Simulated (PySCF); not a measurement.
**H2O: NMR shifts at several levels of theory**

Aim: compute the NMR shifts of H2O (`O`) at several levels, and see how far they spread and what each costs.

Programs: PySCF 2.14.0, with density-fitted response routines of our own. Each step states its level of theory. These are calculated values for one molecule in the gas phase, unless marked as measured. Atoms count from 0, in the outputs and in this text.

### Step 1. The starting structure

3 atoms, charge 0, multiplicity 1; geometry from: GFN2-xTB.

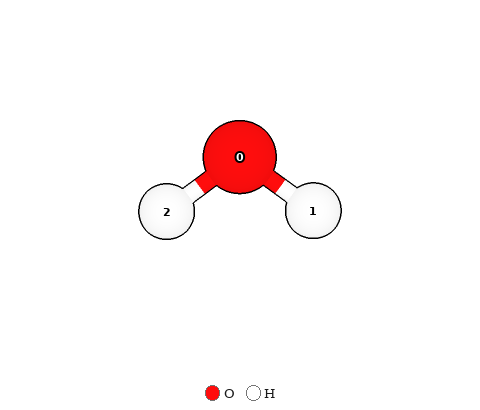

The starting geometry (oxygen red, hydrogen white), atoms numbered.

### Step 2. NMR shieldings: BLYP/pcSseg-2

The job: settings as JSON, then the geometry in Å.

```
{"job": {"kind": "nmr", "xc": "BLYP", "basis": "pcSseg-2", "pop": false}, "charge": 0, "multiplicity": 1}
O      0.004291     0.378521    -0.002555
H     -0.768585    -0.189524    -0.011120
H      0.775774    -0.191535     0.001121
```

Method: GIAO BLYP/pcSseg-2 NMR shielding, non-relativistic, gas phase.

Command:

```console
OMP_NUM_THREADS=1 python probes_run.py task.json out
```

This one command runs all jobs of the session in turn.

Output:

```text
coarse grid: 2328 points
cycle   1  E = -76.3353155882  dE =  7.279e-02  |g| = 8.347e-01  |ddm| = 9.462e-01
cycle   2  E = -75.8755215941  dE =  4.598e-01  |g| = 1.734e+00  |ddm| = 1.191e+00
cycle   3  E = -76.4554017986  dE = -5.799e-01  |g| = 6.595e-02  |ddm| = 9.152e-01
cycle   4  E = -76.4563258918  dE = -9.241e-04  |g| = 1.188e-02  |ddm| = 3.827e-02
cycle   5  E = -76.4563471659  dE = -2.127e-05  |g| = 2.051e-03  |ddm| = 5.041e-03
cycle   6  E = -76.4563479783  dE = -8.124e-07  |g| = 4.833e-05  |ddm| = 1.061e-03
final grid: 21952 points
cycle   7  E = -76.4508878120  dE = -3.689e-05  |g| = 3.819e-03  |ddm| = 9.590e-03
cycle   8  E = -76.4508819027  dE =  5.909e-06  |g| = 7.016e-03  |ddm| = 3.865e-03
cycle   9  E = -76.4508900668  dE = -8.164e-06  |g| = 4.642e-04  |ddm| = 2.852e-03
cycle  10  E = -76.4508900989  dE = -3.214e-08  |g| = 2.890e-05  |ddm| = 2.053e-04
cycle  11  E = -76.4508900990  dE = -1.335e-10  |g| = 6.554e-06  |ddm| = 1.751e-05
converged SCF energy = -76.4508900990

GIAO shielding tensors (ppm)
atom      isotropic    diamagn.    paramagn.     s11        s22        s33       span
  0 O      326.794     381.705     -54.911    297.884    325.444    357.055     59.171
  1 H       31.104      31.145      -0.041     24.013     25.414     43.884     19.871
  2 H       31.103      31.140      -0.038     24.012     25.414     43.882     19.870
```

Wall time 0.7 s (1 thread, shared host).

The references, computed at this level on geometries of the same kind, shield at (ppm): ¹⁷O H2O 326.8. Their shielding less the atom's gives the shift. The references are single molecules in the gas phase, so shifts against H2O, NH3, PH3, H3PO4 or CFCl3 are not on the usual liquid scales and can be off by tens of ppm. This molecule is itself the reference for ¹⁷O, where its shift is zero by definition. Atoms listed in one row are averaged.

```tsv
atoms	environment	σ (ppm)	δ (ppm)
H1, H2	hydrogen on an oxygen	31.10	–
O0	oxygen bonded to 2 H	326.8	0.0
```

### Step 3. NMR shieldings: BP86/pcSseg-2

The job: settings as JSON, then the geometry in Å.

```
{"job": {"kind": "nmr", "xc": "BP86", "basis": "pcSseg-2", "pop": false}, "charge": 0, "multiplicity": 1}
O      0.004291     0.378521    -0.002555
H     -0.768585    -0.189524    -0.011120
H      0.775774    -0.191535     0.001121
```

Level: GIAO BP86/pcSseg-2 NMR shielding, non-relativistic, gas phase.

Output:

```text
coarse grid: 2328 points
cycle   1  E = -76.3614058818  dE =  6.166e-02  |g| = 7.941e-01  |ddm| = 9.424e-01
cycle   2  E = -76.0049151096  dE =  3.565e-01  |g| = 1.571e+00  |ddm| = 1.055e+00
cycle   3  E = -76.4714544110  dE = -4.665e-01  |g| = 5.542e-02  |ddm| = 7.795e-01
cycle   4  E = -76.4721244658  dE = -6.701e-04  |g| = 1.071e-02  |ddm| = 3.244e-02
cycle   5  E = -76.4721402913  dE = -1.583e-05  |g| = 2.411e-03  |ddm| = 4.495e-03
cycle   6  E = -76.4721413126  dE = -1.021e-06  |g| = 1.312e-04  |ddm| = 9.793e-04
final grid: 21952 points
cycle   7  E = -76.4676775253  dE = -3.673e-05  |g| = 1.892e-03  |ddm| = 9.673e-03
cycle   8  E = -76.4676771259  dE =  3.994e-07  |g| = 2.277e-03  |ddm| = 1.378e-03
cycle   9  E = -76.4676779300  dE = -8.041e-07  |g| = 7.476e-04  |ddm| = 1.119e-03
cycle  10  E = -76.4676780193  dE = -8.936e-08  |g| = 2.538e-05  |ddm| = 2.968e-04
cycle  11  E = -76.4676780194  dE = -9.453e-11  |g| = 6.582e-06  |ddm| = 1.445e-05
converged SCF energy = -76.4676780194

GIAO shielding tensors (ppm)
atom      isotropic    diamagn.    paramagn.     s11        s22        s33       span
  0 O      327.590     382.535     -54.945    298.990    324.637    359.144     60.154
  1 H       31.076      31.026       0.051     23.946     25.336     43.946     20.000
  2 H       31.075      31.021       0.054     23.945     25.335     43.944     19.999
```

It took 0.7 s on 1 thread, shared host.

This run: σ O0 327.6, H1 31.08 ppm (means over like atoms).

### Step 4. Shielding tensors: OPBE/pcSseg-2

The job: settings as JSON, then the geometry in Å.

```
{"job": {"kind": "nmr", "xc": "OPBE", "basis": "pcSseg-2", "pop": false}, "charge": 0, "multiplicity": 1}
O      0.004291     0.378521    -0.002555
H     -0.768585    -0.189524    -0.011120
H      0.775774    -0.191535     0.001121
```

Level: GIAO OPBE/pcSseg-2 NMR shielding, non-relativistic, gas phase.

Output:

```text
coarse grid: 2328 points
cycle   1  E = -76.3302032834  dE =  4.451e-02  |g| = 7.419e-01  |ddm| = 9.334e-01
cycle   2  E = -76.0401773882  dE =  2.900e-01  |g| = 1.413e+00  |ddm| = 1.013e+00
cycle   3  E = -76.4304572503  dE = -3.903e-01  |g| = 4.092e-02  |ddm| = 7.270e-01
cycle   4  E = -76.4307608109  dE = -3.036e-04  |g| = 8.913e-03  |ddm| = 1.833e-02
cycle   5  E = -76.4307713020  dE = -1.049e-05  |g| = 1.480e-03  |ddm| = 3.782e-03
cycle   6  E = -76.4307716655  dE = -3.634e-07  |g| = 1.240e-04  |ddm| = 1.020e-03
final grid: 21952 points
cycle   7  E = -76.4286007274  dE = -5.795e-05  |g| = 9.335e-03  |ddm| = 1.291e-02
cycle   8  E = -76.4285671394  dE =  3.359e-05  |g| = 1.673e-02  |ddm| = 1.052e-02
cycle   9  E = -76.4286154116  dE = -4.827e-05  |g| = 2.580e-04  |ddm| = 6.727e-03
cycle  10  E = -76.4286154236  dE = -1.192e-08  |g| = 1.510e-05  |ddm| = 1.726e-04
cycle  11  E = -76.4286154236  dE = -4.894e-11  |g| = 6.251e-06  |ddm| = 1.377e-05
converged SCF energy = -76.4286154236

GIAO shielding tensors (ppm)
atom      isotropic    diamagn.    paramagn.     s11        s22        s33       span
  0 O      330.601     384.554     -53.952    302.492    329.683    359.630     57.138
  1 H       31.068      30.928       0.140     23.850     25.249     44.106     20.256
  2 H       31.067      30.923       0.144     23.849     25.249     44.103     20.255
```

It took 0.7 s on 1 thread, shared host.

Key values: σ O0 330.6, H1 31.07 ppm (means over like atoms).

### Step 5. Nuclear shieldings: KT2/pcSseg-2

The job: settings as JSON, then the geometry in Å.

```
{"job": {"kind": "nmr", "xc": "KT2", "basis": "pcSseg-2", "pop": false}, "charge": 0, "multiplicity": 1}
O      0.004291     0.378521    -0.002555
H     -0.768585    -0.189524    -0.011120
H      0.775774    -0.191535     0.001121
```

Method: GIAO KT2/pcSseg-2 NMR shielding, non-relativistic, gas phase.

Output:

```text
coarse grid: 2328 points
cycle   1  E = -77.3798086662  dE =  6.748e-02  |g| = 8.178e-01  |ddm| = 9.459e-01
cycle   2  E = -77.0185331559  dE =  3.613e-01  |g| = 1.559e+00  |ddm| = 1.112e+00
cycle   3  E = -77.4999883119  dE = -4.815e-01  |g| = 5.031e-02  |ddm| = 8.238e-01
cycle   4  E = -77.5005878138  dE = -5.995e-04  |g| = 1.026e-02  |ddm| = 3.491e-02
cycle   5  E = -77.5006021494  dE = -1.434e-05  |g| = 2.331e-03  |ddm| = 3.959e-03
cycle   6  E = -77.5006031271  dE = -9.777e-07  |g| = 1.491e-04  |ddm| = 1.155e-03
final grid: 21952 points
cycle   7  E = -77.5034922702  dE = -1.040e-04  |g| = 1.839e-03  |ddm| = 1.601e-02
cycle   8  E = -77.5034922266  dE =  4.356e-08  |g| = 1.509e-03  |ddm| = 1.582e-03
cycle   9  E = -77.5034924643  dE = -2.376e-07  |g| = 9.297e-04  |ddm| = 9.801e-04
cycle  10  E = -77.5034926153  dE = -1.510e-07  |g| = 3.275e-05  |ddm| = 3.897e-04
cycle  11  E = -77.5034926155  dE = -2.370e-10  |g| = 8.400e-06  |ddm| = 2.425e-05
converged SCF energy = -77.5034926155

GIAO shielding tensors (ppm)
atom      isotropic    diamagn.    paramagn.     s11        s22        s33       span
  0 O      325.869     381.726     -55.857    298.296    324.214    355.097     56.801
  1 H       31.072      30.959       0.113     23.950     25.434     43.831     19.881
  2 H       31.071      30.954       0.116     23.949     25.433     43.829     19.880
```

It took 0.7 s on 1 thread, shared host.

In short: σ O0 325.9, H1 31.07 ppm (means over like atoms).

### Step 6. NMR shieldings: KT3/pcSseg-2

The job: settings as JSON, then the geometry in Å.

```
{"job": {"kind": "nmr", "xc": "KT3", "basis": "pcSseg-2", "pop": false}, "charge": 0, "multiplicity": 1}
O      0.004291     0.378521    -0.002555
H     -0.768585    -0.189524    -0.011120
H      0.775774    -0.191535     0.001121
```

Level: GIAO KT3/pcSseg-2 NMR shielding, non-relativistic, gas phase.

Output:

```text
coarse grid: 2328 points
cycle   1  E = -77.3116039998  dE =  6.459e-02  |g| = 8.146e-01  |ddm| = 9.427e-01
cycle   2  E = -76.9313091960  dE =  3.803e-01  |g| = 1.574e+00  |ddm| = 1.164e+00
cycle   3  E = -77.4320923290  dE = -5.008e-01  |g| = 4.785e-02  |ddm| = 8.675e-01
cycle   4  E = -77.4325804405  dE = -4.881e-04  |g| = 9.148e-03  |ddm| = 2.762e-02
cycle   5  E = -77.4325921675  dE = -1.173e-05  |g| = 1.752e-03  |ddm| = 3.852e-03
cycle   6  E = -77.4325927018  dE = -5.342e-07  |g| = 1.995e-04  |ddm| = 1.145e-03
final grid: 21952 points
cycle   7  E = -77.4348158492  dE = -1.060e-04  |g| = 5.836e-03  |ddm| = 1.617e-02
cycle   8  E = -77.4348027764  dE =  1.307e-05  |g| = 1.032e-02  |ddm| = 6.911e-03
cycle   9  E = -77.4348215512  dE = -1.877e-05  |g| = 2.810e-04  |ddm| = 4.365e-03
cycle  10  E = -77.4348215660  dE = -1.478e-08  |g| = 3.606e-05  |ddm| = 1.902e-04
cycle  11  E = -77.4348215663  dE = -2.958e-10  |g| = 9.872e-06  |ddm| = 2.996e-05
converged SCF energy = -77.4348215663

GIAO shielding tensors (ppm)
atom      isotropic    diamagn.    paramagn.     s11        s22        s33       span
  0 O      325.338     382.502     -57.164    297.232    325.082    353.700     56.467
  1 H       31.156      31.031       0.125     24.040     25.555     43.873     19.833
  2 H       31.155      31.026       0.129     24.039     25.555     43.871     19.832
```

Wall time 0.7 s (1 thread, shared host).

In short: σ O0 325.3, H1 31.16 ppm (means over like atoms).

### Step 7. Nuclear shieldings: B97-D/pcSseg-2

The job: settings as JSON, then the geometry in Å.

```
{"job": {"kind": "nmr", "xc": "B97-D", "basis": "pcSseg-2", "pop": false}, "charge": 0, "multiplicity": 1}
O      0.004291     0.378521    -0.002555
H     -0.768585    -0.189524    -0.011120
H      0.775774    -0.191535     0.001121
```

With the program's defaults for keys left out, this is: GIAO B97-D/pcSseg-2 NMR shielding, non-relativistic, gas phase.

Output:

```text
coarse grid: 2328 points
cycle   1  E = -76.3108744243  dE =  6.332e-02  |g| = 8.071e-01  |ddm| = 9.470e-01
cycle   2  E = -75.9555912670  dE =  3.553e-01  |g| = 1.560e+00  |ddm| = 1.081e+00
cycle   3  E = -76.4262519011  dE = -4.707e-01  |g| = 5.175e-02  |ddm| = 7.976e-01
cycle   4  E = -76.4268179533  dE = -5.661e-04  |g| = 9.843e-03  |ddm| = 2.993e-02
cycle   5  E = -76.4268308247  dE = -1.287e-05  |g| = 2.060e-03  |ddm| = 4.869e-03
cycle   6  E = -76.4268315756  dE = -7.509e-07  |g| = 1.025e-04  |ddm| = 9.836e-04
final grid: 21952 points
cycle   7  E = -76.4258673424  dE = -3.819e-05  |g| = 4.234e-03  |ddm| = 1.049e-02
cycle   8  E = -76.4258604936  dE =  6.849e-06  |g| = 7.570e-03  |ddm| = 4.326e-03
cycle   9  E = -76.4258701586  dE = -9.665e-06  |g| = 2.781e-04  |ddm| = 3.016e-03
cycle  10  E = -76.4258701711  dE = -1.245e-08  |g| = 1.710e-05  |ddm| = 1.200e-04
cycle  11  E = -76.4258701711  dE = -4.859e-11  |g| = 2.797e-06  |ddm| = 8.295e-06
converged SCF energy = -76.4258701711

GIAO shielding tensors (ppm)
atom      isotropic    diamagn.    paramagn.     s11        s22        s33       span
  0 O      326.744     383.057     -56.313    298.051    323.999    358.183     60.133
  1 H       31.096      31.057       0.039     23.975     25.408     43.904     19.929
  2 H       31.095      31.052       0.043     23.974     25.408     43.902     19.928
```

Wall time 0.7 s (1 thread, shared host).

This run: σ O0 326.7, H1 31.10 ppm (means over like atoms).

(Continued in part 2 of 2.)
